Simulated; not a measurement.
# Mg(0001) + 1 ML Cl (top) / vacuum / Mg(0001): current against voltage

Aim: the current through Mg(0001) + 1 ML Cl (top) / vacuum / Mg(0001) against voltage, with the density solved under bias.

Main program and level: unnamed code; plane-wave DFT, PBE, PAW files; relaxation of a short slab with its outermost layers held, in the first sound run; inputs show where later runs differ.

## 1. Starting point

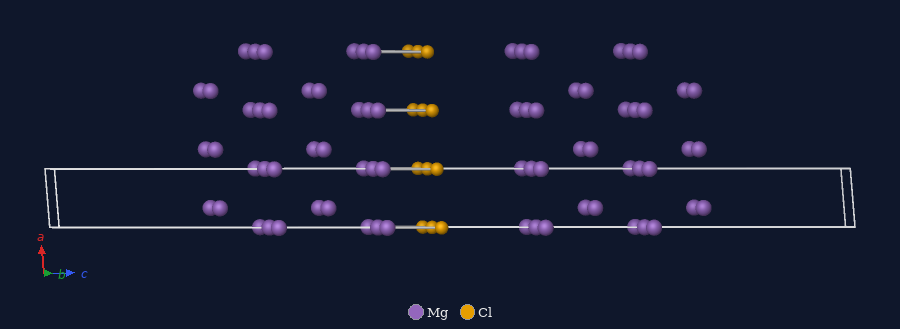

The cell as given, from the side, with the c axis across the page (magnesium purple, chlorine orange). 3×2×1 cells are drawn. Some periodic images of atoms are drawn too.

The cell holds 9 atoms: 8 Mg and 1 Cl. Its edges and angles: a = 3.209 Å, b = 3.209 Å, c = 38.236 Å, α = 90.0°, β = 90.0°, γ = 120.0°. It derives from Mg. Vacuum lies along c.

## 2. Relaxation of a short slab

The distances at the junction aren't known in advance. A short slab of four layers a side finds them cheaply; its lowest layers are held, and so are the top ones, which fixes the distance between the electrodes.

Input file input.yaml:

```yaml
crystal:
  lattice:
    - [3.20927, 0.0, 0.0]
    - [-1.604635, 2.7793093476, 0.0]
    - [0.0, 0.0, 38.235625]
  atoms:
    - { symbol: Mg, position: [0.3333333333, 0.6666666667, 0.1569217189] }
    - { symbol: Mg, position: [0.0, 0.0, 0.2250562139] }
    - { symbol: Mg, position: [0.3333333333, 0.6666666667, 0.2931907089] }
    - { symbol: Mg, position: [0.0, 0.0, 0.3613252039] }
    - { symbol: Cl, position: [0.0, 0.0, 0.4294458375] }
    - { symbol: Mg, position: [0.0, 0.0, 0.5602139366] }
    - { symbol: Mg, position: [0.3333333333, 0.6666666667, 0.6283484316] }
    - { symbol: Mg, position: [0.0, 0.0, 0.6964829266] }
    - { symbol: Mg, position: [0.3333333333, 0.6666666667, 0.7646174216] }
kpoints:
  mp_grid: { grid: [9, 9, 1] }
hamiltonian:
  xc: pbe
scf:
  occupations: { method: fermi_dirac, width: 0.1 }
relax:
  f_tol: 0.03
  max_steps: 80
  constraints: [{ sites: [0, 1, 8, 7] }]
output:
  write_potential: true
  write_density: true
  volumetric_format: npy
```

Launch:

```sh
$ dft run input.yaml --threads 8 --pin off --max-ram 14336MiB --backend cpu --events-out ev --progress --plain --runs-dir out
```

Numbers of over 12 decimals in the logs are rounded to 6 here.

The log of the run:

```text
Engine: dft, aarch64-unknown-linux-gnu
Pseudopotentials: kind: paw
Pseudopotential: Mg, paw, valence charge 10, recommended cutoff 420 eV (normal), Mg.paw
Pseudopotential: Cl, paw, valence charge 7, recommended cutoff 420 eV (normal), Cl.paw
Functional definition: PBE
  parameter kappa = 0.804
  parameter beta = 0.066725
  exchange = pbe_x(kappa = kappa, mu = beta*pi^2/3)
  correlation = pbe_c(beta = beta)
Crystal: 9 atoms, lattice volume = 341.045 Å³
Basis set: ecut = 420 eV, 6787 PW (Γ), exchange–correlation on 48×48×512 points (8 copies of the dense FFT grid, shifted against one another)
Bands: 53, of which v1, the nominal top of the filled ones, is band 44 counted from 1 (43 counted from 0)
Symmetry: 6 space group operations
Space group: P3m1 (ITA 156), of the structure as read, at distance tolerance 7.0e-5 Å
k-points: 12 of 81 (time reversal used)
Non-local potential: Mg, projectors of the file, l = 0: 3, l = 1: 2, l = 2: 1
Non-local potential: Cl, projectors of the file, l = 0: 2, l = 1: 2, l = 2: 2
PAW form: soft (Blöchl's): semilocal exchange-correlation on the pseudo side does not see the compensation charge
PAW one-centre angular grid: Mg, 110 points (default); XC on 64 Gauss nodes
PAW one-centre angular grid: Cl, 110 points (default); XC on 64 Gauss nodes
Initial density: superposition of atomic densities (neutral atoms: chi_scale 0, normalization atom), corrected by the library's trained network
Initial wavefunctions: pseudopotential atomic-orbital guess
Functional: x = pbe(κ = 0.804, μ = 0.219515), c = pbe(β = 0.066725)
SCF iter   1: F=—  HF=-16471.427270 eV  |F-HF|=—  |Δ(HF+E_count)|=         —  Δρ=1.61e-2  dr2=1.44e2  ethr=1.77e-3  ⟨swp⟩=12.5  Hψ=3153  notcnv=0  defer=4
preconditioner: auto → LDOS  [metal: Δε(μ)=0.030 eV  Ē_g=5.113 eV  σ=0.100 eV  W_gap=0.07  n_scr=26 (ndim 8)  ℏωp=9.2 eV  f_vac=0.333  D(μ)=3.59/eV (n_scr^D=16)  β→1.0]
SCF iter   2: F=—  HF=-16474.142296 eV  |F-HF|=—  |Δ(HF+E_count)|=    2.72e0  Δρ=5.86e-2  dr2=2.23e2  ethr=1.77e-3  ⟨swp⟩=3.6  Hψ=1065  notcnv=0  defer=7
SCF iter   3: F=—  HF=-16471.545316 eV  |F-HF|=—  |Δ(HF+E_count)|=    2.60e0  Δρ=4.21e-2  dr2=1.05e2  ethr=1.77e-3  ⟨swp⟩=2.6  Hψ=791  notcnv=0  defer=2
SCF iter   4: F=—  HF=-16470.089149 eV  |F-HF|=—  |Δ(HF+E_count)|=    1.46e0  Δρ=2.28e-2  dr2=3.43e1  ethr=1.77e-3  ⟨swp⟩=2.2  Hψ=874  notcnv=0  defer=3
SCF iter   5: F=—  HF=-16469.672208 eV  |F-HF|=—  |Δ(HF+E_count)|=   4.17e-1  Δρ=1.26e-2  dr2=2.17e0  ethr=1.77e-3  ⟨swp⟩=2.2  Hψ=941  notcnv=0  defer=4
SCF iter   6: F=—  HF=-16469.585112 eV  |F-HF|=—  |Δ(HF+E_count)|=   8.71e-2  Δρ=4.83e-3  dr2=5.09e-1  ethr=1.77e-3  ⟨swp⟩=1.8  Hψ=726  notcnv=0  defer=5
SCF iter   7: F=—  HF=-16469.572043 eV  |F-HF|=—  |Δ(HF+E_count)|=   1.31e-2  Δρ=1.27e-3  dr2=4.79e-2  ethr=5.85e-4  ⟨swp⟩=1.3  Hψ=672  notcnv=0  defer=5
SCF iter   8: F=—  HF=-16469.571049 eV  |F-HF|=—  |Δ(HF+E_count)|=   9.94e-4  Δρ=2.11e-4  dr2=1.27e-3  ethr=5.51e-5  ⟨swp⟩=1.9  Hψ=653  notcnv=0  defer=5
SCF iter   9: F=—  HF=-16469.571028 eV  |F-HF|=—  |Δ(HF+E_count)|=   2.07e-5  Δρ=8.46e-5  dr2=4.39e-4  ethr=1.46e-6  ⟨swp⟩=2.0  Hψ=767  notcnv=0  defer=5
SCF iter  10: F=-16469.571015 eV  HF=-16469.571024 eV  |F-HF|=8.74e-6  |Δ(HF+E_count)|=   4.31e-6  Δρ=1.53e-5  dr2=1.02e-5  ethr=2.59e-8  ⟨swp⟩=10.1  Hψ=4435  notcnv=0
SCF 1 converged in 10 iterations: F = -16469.571015 eV  dr2 = 1.02e-5
  greatest PAW one-centre occupation: 1.000 electrons in one spin orbital (limit 2), on the Mg atom at site 1 (counted from 0), in its partial waves of l = 0
relax step   1: F+E_penalty+E_count = -16469.57101519 eV  Δ(F+E_penalty+E_count) = +0.000e0 eV  max|allowed force component| = 1.302e0 eV/Å  Δτ_max = 0.0000 Å  (10 SCF iters, dr2 threshold 2.25e-5 eV, accepted)
Initial density: handed on by an earlier stage of this run
Initial wavefunctions: those handed on with the density
iter 1 solved again at ethr=5.25e-4 eV; its pass at ethr=3.10e-3 eV (dr2=4.57e-1 eV) is discarded
SCF iter   1: F=—  HF=-16469.891489 eV  |F-HF|=—  |Δ(HF+E_count)|=         —  Δρ=4.29e-3  dr2=5.20e-1  ethr=5.25e-4  ⟨swp⟩=1.0  Hψ=2063  notcnv=0  defer=5
eigensolver tolerance schedule calibrated: the retry pair's looser diagonalisation under-reported the residual by θ = 0.12 (0.16/decade); ethr = c·dr2/N_el runs at the constant in force after the calibration composes with the one it found (an armed cap, an earlier calibration), c = 4.1e-2
preconditioner: auto → LDOS  [metal: Δε(μ)=0.054 eV  Ē_g=4.818 eV  σ=0.100 eV  W_gap=0.13  n_scr=26 (ndim 8)  ℏωp=9.2 eV  f_vac=0.340  D(μ)=5.42/eV (n_scr^D=20)  β→1.0]
SCF iter   2: F=—  HF=-16469.885354 eV  |F-HF|=—  |Δ(HF+E_count)|=   6.14e-3  Δρ=3.68e-3  dr2=2.03e-1  ethr=2.42e-4  ⟨swp⟩=2.7  Hψ=888  notcnv=0  defer=5
SCF iter   3: F=—  HF=-16469.854536 eV  |F-HF|=—  |Δ(HF+E_count)|=   3.08e-2  Δρ=6.69e-4  dr2=5.78e-3  ethr=9.48e-5  ⟨swp⟩=2.3  Hψ=879  notcnv=0  defer=6
SCF iter   4: F=—  HF=-16469.853933 eV  |F-HF|=—  |Δ(HF+E_count)|=   6.03e-4  Δρ=1.05e-4  dr2=1.81e-4  ethr=2.70e-6  ⟨swp⟩=2.0  Hψ=771  notcnv=0  defer=6
SCF iter   5: F=-16469.853930 eV  HF=-16469.853942 eV  |F-HF|=1.13e-5  |Δ(HF+E_count)|=   8.78e-6  Δρ=2.80e-5  dr2=1.62e-5  ethr=4.67e-8  ⟨swp⟩=9.8  Hψ=4573  notcnv=0
SCF 2 converged in 5 iterations: F = -16469.853930 eV  dr2 = 1.62e-5
  greatest PAW one-centre occupation: 1.000 electrons in one spin orbital (limit 2), on the Mg atom at site 7 (counted from 0), in its partial waves of l = 0
relax step   2: F+E_penalty+E_count = -16469.85393032 eV  Δ(F+E_penalty+E_count) = -2.829e-1 eV  max|allowed force component| = 8.346e-1 eV/Å  Δτ_max = 0.1972 Å  (5 SCF iters, dr2 threshold 1.00e-4 eV, accepted)
iter 1 solved again at ethr=5.65e-4 eV; its pass at ethr=3.10e-3 eV (dr2=4.91e-1 eV) is discarded
SCF iter   1: F=—  HF=-16469.923590 eV  |F-HF|=—  |Δ(HF+E_count)|=         —  Δρ=4.79e-3  dr2=5.37e-1  ethr=5.65e-4  ⟨swp⟩=1.0  Hψ=2011  notcnv=0  defer=5
eigensolver tolerance schedule calibrated: the retry pair's looser diagonalisation under-reported the residual by θ = 0.09 (0.12/decade); ethr = c·dr2/N_el runs at the constant in force after the calibration composes with the one it found (an armed cap, an earlier calibration), c = 7.4e-2
preconditioner: auto → LDOS  [metal: Δε(μ)=0.059 eV  Ē_g=4.910 eV  σ=0.100 eV  W_gap=0.14  n_scr=26 (ndim 8)  ℏωp=9.2 eV  f_vac=0.344  D(μ)=4.83/eV (n_scr^D=18)  β→1.0]
SCF iter   2: F=—  HF=-16469.946355 eV  |F-HF|=—  |Δ(HF+E_count)|=   2.28e-2  Δρ=5.72e-3  dr2=7.93e-1  ethr=4.58e-4  ⟨swp⟩=2.9  Hψ=966  notcnv=0  defer=5
SCF iter   3: F=—  HF=-16469.865880 eV  |F-HF|=—  |Δ(HF+E_count)|=   8.05e-2  Δρ=7.79e-4  dr2=8.45e-3  ethr=4.58e-4  ⟨swp⟩=2.0  Hψ=853  notcnv=0  defer=6
SCF iter   4: F=—  HF=-16469.864850 eV  |F-HF|=—  |Δ(HF+E_count)|=   1.03e-3  Δρ=2.29e-4  dr2=8.11e-4  ethr=7.20e-6  ⟨swp⟩=2.8  Hψ=795  notcnv=0  defer=6
SCF iter   5: F=—  HF=-16469.864725 eV  |F-HF|=—  |Δ(HF+E_count)|=   1.25e-4  Δρ=6.22e-5  dr2=1.64e-4  ethr=6.91e-7  ⟨swp⟩=2.0  Hψ=784  notcnv=0  defer=6
SCF iter   6: F=-16469.864722 eV  HF=-16469.864723 eV  |F-HF|=5.01e-7  |Δ(HF+E_count)|=   1.74e-6  Δρ=1.20e-5  dr2=1.04e-6  ethr=3.71e-8  ⟨swp⟩=9.9  Hψ=4457  notcnv=0
SCF 3 converged in 6 iterations: F = -16469.864722 eV  dr2 = 1.04e-6
  greatest PAW one-centre occupation: 1.000 electrons in one spin orbital (limit 2), on the Mg atom at site 3 (counted from 0), in its partial waves of l = 0
relax step   3: F+E_penalty+E_count = -16469.86472236 eV  Δ(F+E_penalty+E_count) = -1.079e-2 eV  max|allowed force component| = 1.201e0 eV/Å  Δτ_max = 0.1944 Å  (6 SCF iters, dr2 threshold 4.35e-5 eV, accepted)
[...]
relax step   4: F+E_penalty+E_count = -16469.92420504 eV  Δ(F+E_penalty+E_count) = -5.948e-2 eV  max|allowed force component| = 1.284e-1 eV/Å  Δτ_max = 0.1626 Å  (5 SCF iters, dr2 threshold 1.00e-4 eV, accepted)
[...]
relax step   5: F+E_penalty+E_count = -16469.92540740 eV  Δ(F+E_penalty+E_count) = -1.202e-3 eV  max|allowed force component| = 2.359e-2 eV/Å  Δτ_max = 0.0272 Å  (5 SCF iters, dr2 threshold 1.03e-6 eV, accepted)
iter 1 solved again at ethr=9.53e-10 eV; its pass at ethr=3.10e-3 eV (dr2=8.29e-7 eV) is discarded
SCF iter   1: F=—  HF=-16469.925231 eV  |F-HF|=—  |Δ(HF+E_count)|=         —  Δρ=7.30e-6  dr2=8.28e-7  ethr=9.53e-10  ⟨swp⟩=1.0  Hψ=1560  notcnv=0  defer=6
preconditioner: auto → LDOS  [metal: Δε(μ)=0.031 eV  Ē_g=4.840 eV  σ=0.100 eV  W_gap=0.08  n_scr=26 (ndim 8)  ℏωp=9.2 eV  f_vac=0.345  D(μ)=5.31/eV (n_scr^D=20)  β→1.0]
SCF iter   2: F=—  HF=-16469.925408 eV  |F-HF|=—  |Δ(HF+E_count)|=   1.77e-4  Δρ=4.42e-6  dr2=1.49e-7  ethr=9.52e-10  ⟨swp⟩=2.0  Hψ=1090  notcnv=0  defer=6
SCF iter   3: F=-16469.925408 eV  HF=-16469.925408 eV  |F-HF|=6.09e-8  |Δ(HF+E_count)|=   6.60e-9  Δρ=2.34e-6  dr2=7.19e-8  ethr=1.15e-10  ⟨swp⟩=9.8  Hψ=3725  notcnv=0
SCF 6 converged in 3 iterations: F = -16469.925408 eV  dr2 = 7.19e-8
relax step   6: F+E_penalty+E_count = -16469.92540799 eV  Δ(F+E_penalty+E_count) = -5.926e-7 eV  max|allowed force component| = 2.386e-2 eV/Å  Δτ_max = 0.0000 Å  (3 SCF iters, accepted)
NSCF: frozen V_eff on 12 k-points
the band table was solved once a step of the walk had ended and its energy, with any forces and stress, was formed, with the checks that follow a solve (3047 applications of the Hamiltonian). They found nothing against the state; the energy, forces and stress were not computed again (output.eigenvalues in the input reference)
WARN: The output density's exchange-correlation potential varies sharply where the density is thin. Do not read a vacuum level from v_tot or v_xc, or from such a field of the output density. On a cell that repeats whose density bears no net charge and no dipole along the vacuum's axis use v_es (v_loc + v_h of the components); under efield.dipole_correction with no amplitude use v_es + v_field, which holds any externa [...]
SCF converged after 3 iterations
Free energy (F): -16469.925408 eV
Harris-Foulkes:  -16469.925408 eV  (|F-HF|=6.09e-8)
Internal energy: -16469.756862 eV  (E = F + TS)
E sigma→0 (E₀):  -16469.841135 eV
Entropy (-TS):   -0.168546 eV (-18.727 meV/atom)
Fermi energy:    1.721332 eV
--- Per-component energies (eV) ---
  E_band       = -3200.665104
  E_kinetic    = 758.268288
  E_local      = -56242.383797  (includes V_loc(G=0)·N_el)
  E_nonlocal   = 794.604160
  E_hartree    = 26062.894517
  E_xc         = -332.416813
  E_vxc        = -412.528140  (∫ρ·V_xc dr)
  E_paw        = -3000.066224  (= ΣΔE_a)
  E_vpaw       = -224.429625  (= ΣTr[D̂ρ^β])
  E_aug_tail   = 0.000064  (compensation charges beyond the density's cutoff)
  E_ewald      = 15489.342943
  E_smearing   = -0.168546  (= −TS)
  E_closure    = -0.000000  (closes the sum)
  Σ components = -16469.925408   (vs F -16469.925408, Δ=0.00e0)
--- Forces (eV/Å), atoms counted from 1 ---
  atom   1  Mg     0.00000000    -0.00000000    -0.00842133
  atom   2  Mg     0.00000000     0.00000000     0.04950088
  atom   3  Mg     0.00000000    -0.00000000     0.00021683
  atom   4  Mg     0.00000000     0.00000000     0.02099394
  atom   5  Cl    -0.00000000     0.00000000    -0.02386123
  atom   6  Mg     0.00000000     0.00000000    -0.00029243
  atom   7  Mg     0.00000000    -0.00000000     0.00035576
  atom   8  Mg    -0.00000000     0.00000000    -0.07852897
  atom   9  Mg     0.00000000    -0.00000000     0.04016131
  max |Σ_I F_I| component: 1.25e-4 eV/Å
--- Band table (eV; the first three rows and the last of 12) ---
  k-point 0: bands = [... 40 lower, -1.0087, -0.1563, 0.7944, 1.8614, 1.8614, 2.0015, 3.0389, 4.1361, ... 5 higher]
  k-point 1: bands = [... 40 lower, -0.7725, 0.0396, 1.0176, 1.2604, 1.7503, 2.2542, 3.2636, 4.3668, ... 5 higher]
  k-point 2: bands = [... 40 lower, -0.0741, -0.0059, 0.7316, 1.4862, 1.6911, 2.8510, 3.9143, 4.9767, ... 5 higher]
  k-point 11: bands = [... 40 lower, 1.4373, 1.4585, 2.0619, 2.1004, 2.1391, 2.1523, 2.1577, 2.2739, ... 5 higher]
--- Relaxed structure (6 steps of the walk, 6 accepted, 0 SCFs on fresh bases) ---
  F+E_penalty+E_count = -16469.92540799 eV   max|allowed force component| = 2.386e-2 eV/Å
  atoms:
    - { symbol: Mg, position: [0.333333, 0.666667, 0.156922] }
    - { symbol: Mg, position: [0.0, -2.375785896462145e-17, 0.225056] }
    - { symbol: Mg, position: [0.333333, 0.666667, 0.292410] }
    - { symbol: Mg, position: [-1.9943028069303367e-18, -2.375785896462145e-17, 0.359064] }
    - { symbol: Cl, position: [-1.0745907404093449e-17, -2.375785896462145e-17, 0.417260] }
    - { symbol: Mg, position: [-1.81522805807852e-18, -2.375785896462145e-17, 0.558155] }
    - { symbol: Mg, position: [0.333333, 0.666667, 0.628378] }
    - { symbol: Mg, position: [0.0, -2.375785896462145e-17, 0.696483] }
    - { symbol: Mg, position: [0.333333, 0.666667, 0.7646174216] }
```

Wall time 11 s (8 threads of Arm Neoverse V2, shared host); peak memory 1 GiB.

This run has no spin polarisation although its electron count is odd.

Relaxation path:

```csv
step,energy less that of the first step (eV),largest force component (eV/Å)
1,0.0000,1.3017
2,-0.2829,0.8346
3,-0.2937,1.2014
4,-0.3532,0.1284
5,-0.3544,0.0236
6,-0.3544,0.0239
```

The run keeps the 6 symmetry operations that it works with, so distortions that break them were not tested.

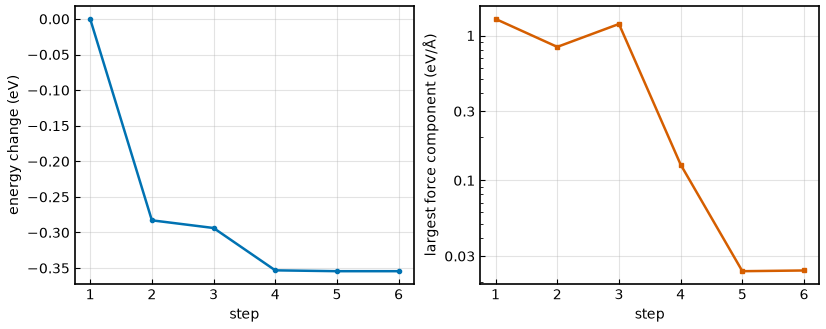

Energy and largest force along the relaxation.

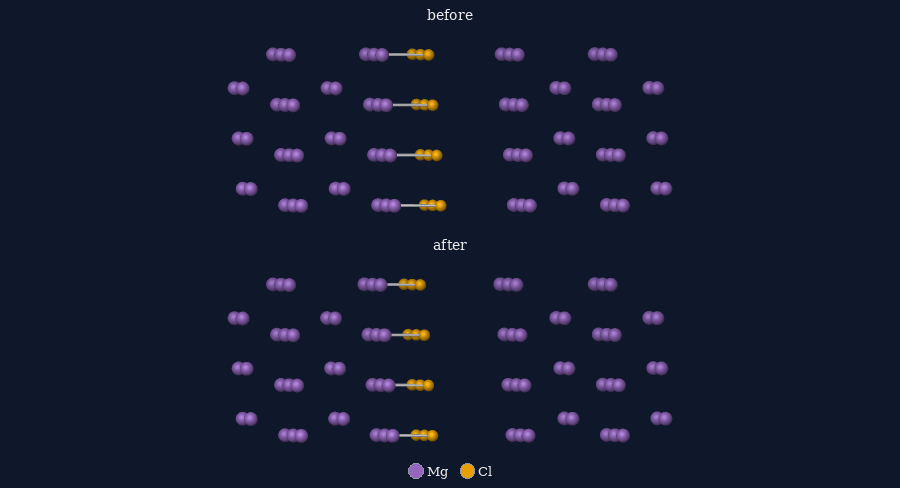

Before and after, at one scale.

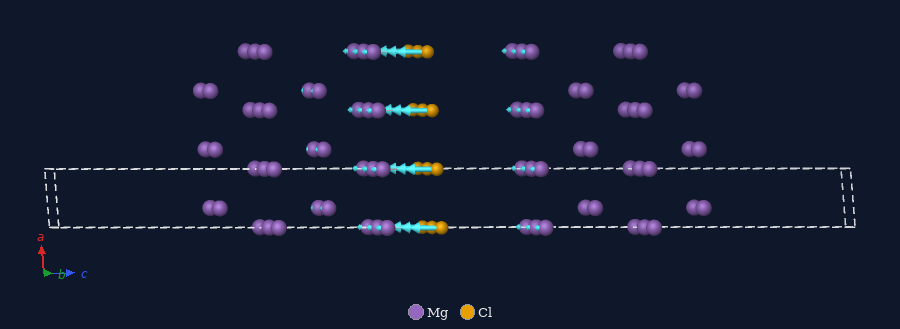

Displacements in the relaxation, exaggerated; the longest in the cell stands for 0.47 Å. 3×2×1 cells are drawn. Some periodic images of atoms are drawn too.

The atoms that moved most (Å):

```csv
atom,dx,dy,dz,length
Cl5,0.000,0.000,-0.466,0.466
Mg4,0.000,0.000,-0.086,0.086
Mg6,0.000,0.000,-0.079,0.079
Mg3,0.000,0.000,-0.030,0.030
```

The relaxed structure:

```cif
data_structure
_symmetry_space_group_name_H-M 'P 1'
_symmetry_Int_Tables_number 1
_cell_length_a 3.2093
_cell_length_b 3.2093
_cell_length_c 38.2356
_cell_angle_alpha 90.000
_cell_angle_beta 90.000
_cell_angle_gamma 120.000
_cell_volume 341.04
loop_
_atom_site_label
_atom_site_type_symbol
_atom_site_fract_x
_atom_site_fract_y
_atom_site_fract_z
_atom_site_occupancy
Mg1 Mg 0.33333 0.66667 0.15692 1
Mg2 Mg 0.00000 0.00000 0.22506 1
Mg3 Mg 0.33333 0.66667 0.29241 1
Mg4 Mg 0.00000 0.00000 0.35906 1
Cl5 Cl 0.00000 0.00000 0.41726 1
Mg6 Mg 0.00000 0.00000 0.55816 1
Mg7 Mg 0.33333 0.66667 0.62838 1
Mg8 Mg 0.00000 0.00000 0.69648 1
Mg9 Mg 0.33333 0.66667 0.76462 1
```

Numbers from this step:

| Property | Result |
| --- | --- |
| free energy | -16469.9254 eV |
| energy at zero smearing | -16469.8411 eV |
| Fermi energy | 1.721 eV |

The largest force component on a free atom ends at 0.024 eV/Å, under the tolerance of 0.03, after 6 steps.

(Part 1 of 2 ends here.)

[Logs are printed without paths, hosts, clocks, repeated set-up lines and the standing remarks that a program may print on its own settings, such as how far it seeks lower states.]

[Hosts, paths, dates, database ids (printed as entryN), source tags and the programs' standing remarks are cut or masked in the printed files.]
